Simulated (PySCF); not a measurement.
## Two runs on C2H6O

System: C2H6O, SMILES COC.
Method of run 1: GIAO PBE0/pcSseg-2 NMR shielding, non-relativistic, gas phase (PySCF 2.14.0).

The geometry comes from this level: PBE0-D3(BJ)/def2-SVP. Text and figures count atoms from 1; the logs count them from 0 in places.

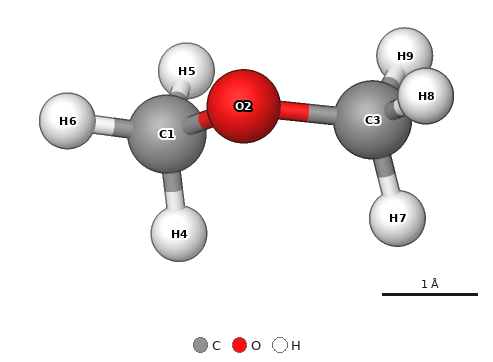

Fig. 1: The structure (ball-and-stick view, seen at a tilt; atoms are numbered from 1 in the order of the input).

## The input, run 1
```
{"job": {"kind": "nmr", "xc": "PBE0", "basis": "pcSseg-2", "pop": false}, "charge": 0, "multiplicity": 1}
C      1.170633    -0.028152     0.182681
O     -0.022508     0.161782    -0.505503
C     -1.147536    -0.115610     0.263421
H      1.293871    -1.076339     0.524946
H      1.247974     0.627099     1.074700
H      1.999613     0.213749    -0.497656
H     -1.167906    -1.169328     0.610376
H     -2.037947     0.061744    -0.356572
H     -1.211804     0.533844     1.160737
```

The first line tells a small driver script what to run in PySCF; the rest is the geometry in Å.

Hardware: 4 threads of Arm Neoverse V2, 24 GiB of memory available, shared host.

## Output (run 1)
```
coarse grid: 6984 points
cycle   1  E = -154.8568133688  dE =  1.588e-01  |g| = 5.138e-01  |ddm| = 1.749e+00
cycle   2  E = -154.7908984762  dE =  6.591e-02  |g| = 7.898e-01  |ddm| = 8.280e-01
cycle   3  E = -154.9058607115  dE = -1.150e-01  |g| = 5.550e-02  |ddm| = 5.483e-01
cycle   4  E = -154.9063192979  dE = -4.586e-04  |g| = 1.822e-02  |ddm| = 2.758e-02
cycle   5  E = -154.9063925767  dE = -7.328e-05  |g| = 5.603e-03  |ddm| = 1.355e-02
cycle   6  E = -154.9063993234  dE = -6.747e-06  |g| = 4.736e-04  |ddm| = 3.374e-03
final grid: 65856 points
cycle   7  E = -154.9043970432  dE = -5.527e-05  |g| = 8.928e-03  |ddm| = 2.471e-02
cycle   8  E = -154.9043861536  dE =  1.089e-05  |g| = 1.205e-02  |ddm| = 8.437e-03
cycle   9  E = -154.9044119764  dE = -2.582e-05  |g| = 1.173e-03  |ddm| = 5.053e-03
cycle  10  E = -154.9044122692  dE = -2.929e-07  |g| = 1.267e-04  |ddm| = 8.190e-04
cycle  11  E = -154.9044122725  dE = -3.238e-09  |g| = 2.935e-05  |ddm| = 8.450e-05
cycle  12  E = -154.9044122726  dE = -1.679e-10  |g| = 2.588e-06  |ddm| = 1.983e-05
converged SCF energy = -154.9044122726

GIAO shielding tensors (ppm)
atom      isotropic    diamagn.    paramagn.     s11        s22        s33       span
  0 C      121.743     240.366    -118.623     90.668     92.784    181.777     91.109
  1 O      332.964     388.833     -55.869    317.305    323.254    358.334     41.029
  2 C      121.736     240.371    -118.635     90.657     92.753    181.798     91.142
  3 H       28.202      29.470      -1.268     24.841     26.357     33.408      8.567
  4 H       28.204      29.473      -1.269     24.844     26.360     33.408      8.564
  5 H       27.617      28.549      -0.932     24.151     25.415     33.286      9.134
  6 H       28.202      29.471      -1.269     24.842     26.357     33.408      8.566
  7 H       27.618      28.550      -0.932     24.154     25.415     33.285      9.131
  8 H       28.205      29.475      -1.270     24.847     26.360     33.408      8.561
```

Run 2 used a changed input.

## The two runs side by side

| quantity | run 1 | run 2 |
| --- | --- | --- |
| outcome | converged | converged |
| total energy (hartree) | −154.904412 | −154.125470 |
| HOMO (eV) | −7.46 | −11.50 |
| LUMO (eV) | 0.69 | 2.71 |
| dipole moment (D) | 1.20 | 1.37 |
| shielding of C1 (ppm) | 121.7 | 135.3 |
| shielding of O2 (ppm) | 333.0 | 355.3 |
| shielding of C3 (ppm) | 121.7 | 135.3 |
| shielding of H4 (ppm) | 28.2 | 28.8 |
| shielding of H6 (ppm) | 27.6 | 28.3 |
| shielding of H7 (ppm) | 28.2 | 28.8 |
| shielding of H8 (ppm) | 27.6 | 28.3 |
| SCF iterations | 12 | 9 |
| basis functions | 192 | 192 |
| wall time (shared host) | 5.7 s | 2.4 s |

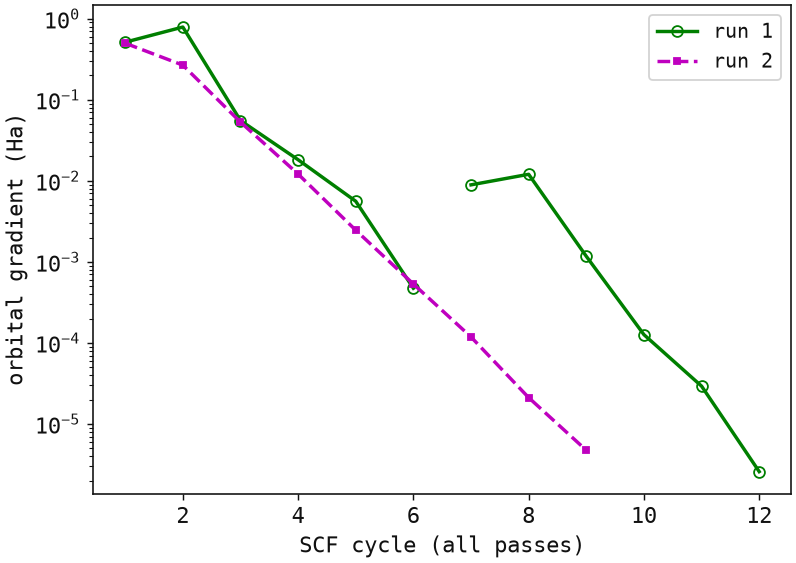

Fig. 2: Convergence of the two runs: orbital gradient against the SCF cycle. A break in a curve parts two SCF passes (coarse and final grid). Run 1 takes 12 cycles in all, and run 2 takes 9.

What was changed in the input?

The change (lines with − go, lines with + come):
```diff
-"xc": "PBE0"
+"xc": "HF"
```

The total energies belong to different methods, so their difference says nothing on which is more stable or more accurate. The HOMO goes from −7.46 to −11.50 eV. The LUMO goes from 0.69 to 2.71 eV. The dipole moment goes from 1.20 to 1.37 D. Of all shieldings, the largest change is that of O2, by +22.4 ppm. The method changes from PBE0 to HF. The SCF takes 9 iterations against 12. On the same kind of shared host run 2 took about 0.42 times as long.

## Output (run 2)
```
final grid: 65856 points
cycle   1  E = -154.0686343503  dE =  3.116e-01  |g| = 4.992e-01  |ddm| = 1.746e+00
cycle   2  E = -154.1125184372  dE = -4.388e-02  |g| = 2.678e-01  |ddm| = 3.227e-01
cycle   3  E = -154.1247587448  dE = -1.224e-02  |g| = 5.305e-02  |ddm| = 1.245e-01
cycle   4  E = -154.1254249784  dE = -6.662e-04  |g| = 1.213e-02  |ddm| = 4.133e-02
cycle   5  E = -154.1254673749  dE = -4.240e-05  |g| = 2.461e-03  |ddm| = 1.054e-02
cycle   6  E = -154.1254697695  dE = -2.395e-06  |g| = 5.339e-04  |ddm| = 3.142e-03
cycle   7  E = -154.1254699271  dE = -1.576e-07  |g| = 1.186e-04  |ddm| = 9.558e-04
cycle   8  E = -154.1254699355  dE = -8.398e-09  |g| = 2.119e-05  |ddm| = 1.989e-04
cycle   9  E = -154.1254699358  dE = -2.773e-10  |g| = 4.747e-06  |ddm| = 3.827e-05
converged SCF energy = -154.1254699358

GIAO shielding tensors (ppm)
atom      isotropic    diamagn.    paramagn.     s11        s22        s33       span
  0 C      135.321     235.948    -100.627    109.454    109.914    186.595     77.141
  1 O      355.350     389.424     -34.075    343.056    347.832    375.161     32.106
  2 C      135.315     235.947    -100.632    109.447    109.887    186.610     77.163
  3 H       28.811      29.632      -0.821     25.461     26.775     34.197      8.736
  4 H       28.812      29.634      -0.822     25.464     26.777     34.197      8.733
  5 H       28.262      28.463      -0.201     24.476     26.057     34.253      9.777
  6 H       28.811      29.632      -0.821     25.462     26.774     34.197      8.735
  7 H       28.263      28.464      -0.202     24.479     26.056     34.253      9.774
  8 H       28.813      29.635      -0.822     25.466     26.776     34.197      8.730
```
